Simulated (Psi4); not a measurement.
**C2H4BrCl (SMILES CC(Cl)Br): SVWN5/cc-pVDZ**

What is the energy change on altering one bond length of C2H4BrCl at SVWN5/cc-pVDZ? The job is set up through a Python script.

Program for the calculation: Psi4 1.11.

7 further runs of the same task are left out: 6 that didn't finish, 1 set aside as unsound or not needed.

## Step 1: The molecule

C2H4BrCl: 8 atoms, total charge 0, spin state singlet. As SMILES, `CC(Cl)Br`. The coordinates come from a PBE0-D4/def2-TZVP relaxation.

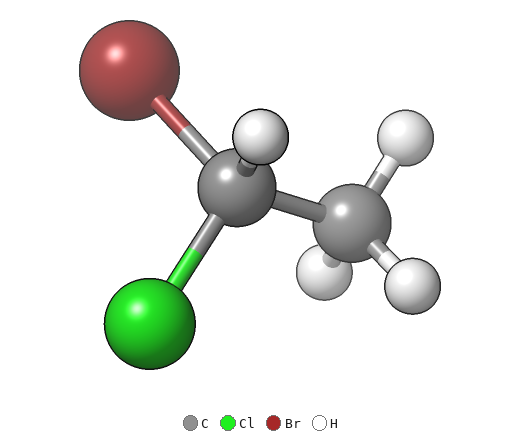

Viewed from a chosen angle; carbon grey, chlorine green, bromine red, hydrogen white.

## Step 2: Energy and forces at SVWN5/cc-pVDZ

Contents of c2h4brcl.xyz:

```xyz
8
C2H4BrCl
C      0.165300     0.812500     0.022800
C     -0.091600    -0.665200     0.116100
Cl     1.308100    -1.595600    -0.439400
Br    -1.682700    -1.150500    -0.897800
H      0.352400     1.105700    -1.010200
H     -0.699500     1.363100     0.396600
H      1.039500     1.067300     0.626000
H     -0.299600    -0.994300     1.130100
```

Contents of c2h4brcl.py:

```python
import psi4

psi4.set_memory('1600 MB')
psi4.set_num_threads(1)
psi4.set_output_file('psi4.out', False)

with open('c2h4brcl.xyz') as f:
    atoms = ''.join(f.readlines()[2:])
geom = psi4.geometry('0 1\n' + atoms + 'symmetry c1')

psi4.set_options({
    'basis': 'cc-pVDZ',
    'puream': True,
    'e_convergence': 1e-09,
    'd_convergence': 1e-08,
    'scf_type': 'pk',
    'dft_radial_points': 99,
    'dft_spherical_points': 590,
})

e = psi4.gradient("scf", dft_functional={"name": "SVWN5", "x_functionals": {"LDA_X": {}}, "c_functionals": {"LDA_C_VWN": {}}})
print('gradient / Eh bohr^-1')
print(e.np.round(6))
```

Launch:

```
$ python c2h4brcl.py
```

psi4.out:

```text
[...]
  Running in c1 symmetry.
[...]
  Nuclear repulsion =  318.354949500093767
[...]
  Multiplicity = 1
[...]
  Nalpha       = 34
  Nbeta        = 34
[...]
    Number of basis functions: 93
[...]
   @RKS iter   1: -3106.75010914919267   -1.05431e+00   1.02725e-02 DIIS/ADIIS
[...]
   @RKS iter  12: -3107.17799472917659   -1.13687e-11   9.99155e-09 DIIS
[...]
    Orbital Energies [Eh]
    ---------------------
    Doubly Occupied:
       1A   -480.198985     2A   -100.313020     3A    -61.741349
       4A    -55.717891     5A    -55.713740     6A    -55.713641
       7A     -9.895764     8A     -9.799937     9A     -9.142162
      10A     -8.387811    11A     -7.003117    12A     -6.991159
      13A     -6.990668    14A     -6.287633    15A     -6.273802
      16A     -6.273458    17A     -2.506969    18A     -2.503468
      19A     -2.503209    20A     -2.492948    21A     -2.492947
      22A     -0.819611    23A     -0.726343    24A     -0.674753
      25A     -0.553856    26A     -0.445071    27A     -0.425046
      28A     -0.398232    29A     -0.351595    30A     -0.345514
      31A     -0.281553    32A     -0.273980    33A     -0.251514
      34A     -0.249321
[...]
  @RKS Final Energy: -3107.17799472917659
   => Energetics <=
    Nuclear Repulsion Energy =            318.3549495000937668
    One-Electron Energy =               -4956.2728672489420205
    Two-Electron Energy =                1656.8115237226904810
    DFT Exchange-Correlation Energy =    -126.0716007030183050
    Empirical Dispersion Energy =           0.0000000000000000
    VV10 Nonlocal Energy =                  0.0000000000000000
    Total Energy =                      -3107.1779947291765893
[...]
 Multipole Moments:
 ------------------------------------------------------------------------------------
     Multipole            Electronic (a.u.)      Nuclear  (a.u.)        Total (a.u.)
 ------------------------------------------------------------------------------------
 L = 1.  Multiply by 2.5417464519 to convert [e a0] to [Debye]
 Dipole X            :         -9.9071933            9.9704151            0.0632218
 Dipole Y            :         -7.3472435            7.9326166            0.5853731
 Dipole Z            :         -5.2618162            5.7524128            0.4905966
 Magnitude           :                                                    0.7663835
[...]
  -Total Gradient:
     Atom            X                  Y                   Z
    ------   -----------------  -----------------  -----------------
       1        0.002961038390     0.015043411875    -0.000997141681
       2       -0.001780924261    -0.009102110625     0.010945099547
       3       -0.003381189667     0.001638639499     0.001248428889
       4        0.001278529969    -0.000289896529     0.000628240496
       5       -0.002147985745    -0.003096626536     0.012527674576
       6        0.010033293078    -0.006213303045    -0.004194592583
       7       -0.010092306927    -0.002743003428    -0.006891328412
       8        0.003121440356     0.004769861753    -0.013259267672
[...]
```

Standard output:

```text
gradient / Eh bohr^-1
[[ 0.002961  0.015043 -0.000997]
 [-0.001781 -0.009102  0.010945]
 [-0.003381  0.001639  0.001248]
 [ 0.001279 -0.00029   0.000628]
 [-0.002148 -0.003097  0.012528]
 [ 0.010033 -0.006213 -0.004195]
 [-0.010092 -0.002743 -0.006891]
 [ 0.003121  0.00477  -0.013259]]
```

Run time: 84 s. Hardware: 1 thread of Intel Xeon Platinum 8488C (Sapphire Rapids), shared host; peak memory 0.88 GiB.

## Step 3: The distorted shape: the energy at SVWN5/cc-pVDZ

Contents of job.py:

```python
import psi4

psi4.set_memory(1600000000)
psi4.set_num_threads(1)
psi4.core.set_output_file('run.log', False)

mol = psi4.geometry("""
C
C 1 3.3061
Cl 2 1.770137 1 111.2343
Br 2 1.948104 3 110.58267 1 123.34064
H 1 1.089982 2 110.65212 3 61.25195
H 1 1.091222 5 108.96274 2 -120.86648
H 1 1.092245 5 108.85945 6 -118.89541
H 2 1.086171 3 106.56689 4 113.25176
symmetry c1
no_reorient
no_com
""")

psi4.set_options({
    'basis': 'cc-pVDZ',
    'reference': 'rks',
    'puream': True,
    'e_convergence': 1e-09,
    'd_convergence': 1e-08,
    'scf_type': 'pk',
    'dft_radial_points': 99,
    'dft_spherical_points': 590,
})

e, wfn = psi4.energy('scf', dft_functional={"name": "SVWN5", "x_functionals": {"LDA_X": {}}, "c_functionals": {"LDA_C_VWN": {}}}, return_wfn=True)
psi4.oeprop(wfn, 'WIBERG_LOWDIN_INDICES', 'MAYER_INDICES', 'QUADRUPOLE', title='SCF')
print(f'total energy {e:.8f} hartree = {e * 27.211386:.5f} eV')
```

Launch:

```
$ python job.py
```

run.log:

```text
[...]
  Running in c1 symmetry.
[...]
  Nuclear repulsion =  279.062256118953144
[...]
  Multiplicity = 1
[...]
  Nalpha       = 34
  Nbeta        = 34
[...]
    Number of basis functions: 93
[...]
   @RKS iter   1: -3106.16594616731754   -1.00775e+00   1.19676e-02 DIIS/ADIIS
[...]
   @RKS iter  20: -3106.98531691091375   -4.09273e-12   5.46248e-10 DIIS
[...]
    Orbital Energies [Eh]
    ---------------------
    Doubly Occupied:
       1A   -480.215058     2A   -100.331888     3A    -61.757096
       4A    -55.733511     5A    -55.729840     6A    -55.729298
       7A     -9.906421     8A     -9.811472     9A     -9.159945
      10A     -8.403314    11A     -7.020453    12A     -7.009895
      13A     -7.008386    14A     -6.302543    15A     -6.290282
      16A     -6.288608    17A     -2.522017    18A     -2.519147
      19A     -2.517964    20A     -2.508857    21A     -2.508815
      22A     -0.811398    23A     -0.731461    24A     -0.610918
      25A     -0.571206    26A     -0.417485    27A     -0.393804
      28A     -0.355731    29A     -0.355236    30A     -0.341484
      31A     -0.286340    32A     -0.273923    33A     -0.260675
      34A     -0.203900
[...]
  @RKS Final Energy: -3106.98531691091375
   => Energetics <=
    Nuclear Repulsion Energy =            279.0622561189531439
    One-Electron Energy =               -4877.1705412034998517
    Two-Electron Energy =                1616.9536630502893786
    DFT Exchange-Correlation Energy =    -125.8306948766560964
    Empirical Dispersion Energy =           0.0000000000000000
    VV10 Nonlocal Energy =                  0.0000000000000000
    Total Energy =                      -3106.9853169109137525
[...]
 Multipole Moments:
 ------------------------------------------------------------------------------------
     Multipole            Electronic (a.u.)      Nuclear  (a.u.)        Total (a.u.)
 ------------------------------------------------------------------------------------
 L = 1.  Multiply by 2.5417464519 to convert [e a0] to [Debye]
 Dipole X            :         -8.6808402            8.9641553            0.2833151
 Dipole Y            :          5.7616733           -5.6027388            0.1589345
 Dipole Z            :         15.0309446          -15.2868944           -0.2559498
 Magnitude           :                                                    0.4135674
 L = 2.  Multiply by 1.3450342976 to convert [e a0^2] to [Debye ang]
 Quadrupole XX       :       -186.5351378          155.2126281          -31.3225097
 Quadrupole XY       :        169.3867205         -169.2644873            0.1222332
[...]
```

Standard output:

```text
total energy -3106.98531691 hartree = -84545.37675 eV
```

Run time: 24 s. Hardware: 1 thread of Intel Xeon Platinum 8488C (Sapphire Rapids), shared host; peak memory 0.82 GiB.

## Step 4: What came out

At SVWN5/cc-pVDZ:

| quantity | value |
| --- | --- |
| first shape: total energy | -3107.17799 Eh |
| first shape: dipole moment | 1.95 D |
| first shape: HOMO energy | -6.78 eV |
| first shape: LUMO energy | -1.52 eV |
| first shape: HOMO–LUMO gap | 5.26 eV |
| first shape: largest force on an atom | 0.790 eV/Å |
| distorted shape: total energy | -3106.98532 Eh |
| distorted shape: dipole moment | 1.05 D |
| distorted shape: HOMO energy | -5.55 eV |
| distorted shape: LUMO energy | -4.61 eV |
| distorted shape: HOMO–LUMO gap | 0.94 eV |
| energy change with the C1–C2 bond stretched from 1.503 to 3.306 Å | 5.243 eV |

**Reading.** One bond (distorted shape) is far stretched, which a spin-restricted single reference describes badly; a broken-symmetry solution may lie lower. With the C1–C2 bond stretched from 1.503 to 3.306 Å the energy rises by 5.24 eV (121 kcal/mol). The first shape isn't relaxed at this level, so the change isn't measured from a minimum. A restricted reference can't describe the breaking bond well at this length. The largest force (first shape) is 0.79 eV/Å: the shape isn't a stationary point for this species at this level.
